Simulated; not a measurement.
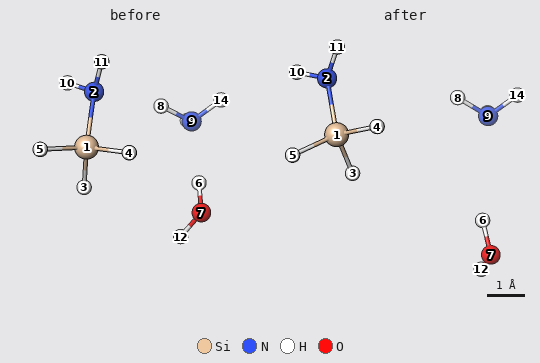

The structure of SiN2H10O before (left) and after (right) a saddle-point search, at one scale.

Style: ball-and-stick. Shown at a tilt.

The calculation used an electronic-structure code, RKS PBE0-D4/def2-SVP.

Input
```yaml
crystal:
  periodic: [false, false, false]
  atoms:
    - {symbol: Si, position_ang: [1.485362, 0.904897, 0.643056]}
    - {symbol: N, position_ang: [1.148010, -0.716023, 1.186348]}
    - {symbol: H, position_ang: [1.567998, 0.867475, -0.837414]}
    - {symbol: H, position_ang: [0.382492, 1.769117, 1.116914]}
    - {symbol: H, position_ang: [2.777347, 1.454729, 1.152109]}
    - {symbol: H, position_ang: [-1.570246, 0.576370, -1.191086]}
    - {symbol: O, position_ang: [-1.559378, 1.528101, -1.422443]}
    - {symbol: H, position_ang: [-0.694545, -1.214658, 0.080716]}
    - {symbol: N, position_ang: [-1.514729, -1.196248, -0.524785]}
    - {symbol: H, position_ang: [1.820799, -1.426691, 0.934112]}
    - {symbol: H, position_ang: [0.921050, -0.817846, 2.165893]}
    - {symbol: H, position_ang: [-0.980922, 1.593020, -2.184039]}
    - {symbol: H, position_ang: [-1.449934, -1.972900, -1.170487]}
    - {symbol: H, position_ang: [-2.333205, -1.349341, 0.051206]}
basis:
  gaussian: {orbitals: def2-SVP}
hamiltonian: {xc: pbe0, dispersion: d4}
saddle:
  max_steps: 30
  mode_guess:
    - [-0.1317, 0.0703, -0.1603]
    - [-0.1892, -0.0509, -0.0890]
    - [0.1197, -0.0452, -0.0064]
    - [-0.0465, -0.0211, 0.0193]
    - [-0.0575, -0.0672, 0.0095]
    - [-0.3118, -0.6882, 0.2052]
    - [0.1746, 0.0803, 0.0367]
    - [0.2503, 0.1090, 0.1076]
    - [0.0886, 0.1092, 0.0278]
    - [-0.1312, 0.0023, -0.0787]
    - [-0.0238, 0.0738, -0.0473]
    - [0.1261, 0.1651, 0.0196]
    - [0.0856, 0.1449, -0.0230]
    - [0.0467, 0.1176, -0.0211]
```

Command:
```bash
dft run in.yaml --threads 8 --pin off --events-out ev --progress --plain --max-ram 19148MiB
```

> Describe what moved and what it gained.

The relaxation stopped without meeting its thresholds, so the last structure isn't shown to be converged. The input was poor on purpose: start at a minimum. The atom that moves furthest after the best rigid fit is H12 (1.37 Å). Largest moves by element: H 1.37 Å, O 1.28 Å, N 1.17 Å, Si 0.75 Å. Near-neighbour distances that change, for instance: H6–O7 0.980 → 0.965 Å, Si1–H4 1.479 → 1.493 Å, Si1–H3 1.483 → 1.496 Å, Si1–H5 1.494 → 1.502 Å. Among the angles between lasting bonds that change: Si1–N2–H10 116.6° → 121.5°, N2–Si1–H3 107.4° → 111.2°, H8–N9–H13 108.3° → 105.1°. Among other motions, groups turn about Si1–N2 by about 20°. After 29 geometry steps the energy has risen by 0.625 eV. Largest force component: 0.36 eV/Å at the start, 0.097 eV/Å at the end.

The run behind this (14 atoms in its input) lasted 65 s of wall time on 8 threads of Arm Neoverse V1. The host was shared, and the program was a development build.
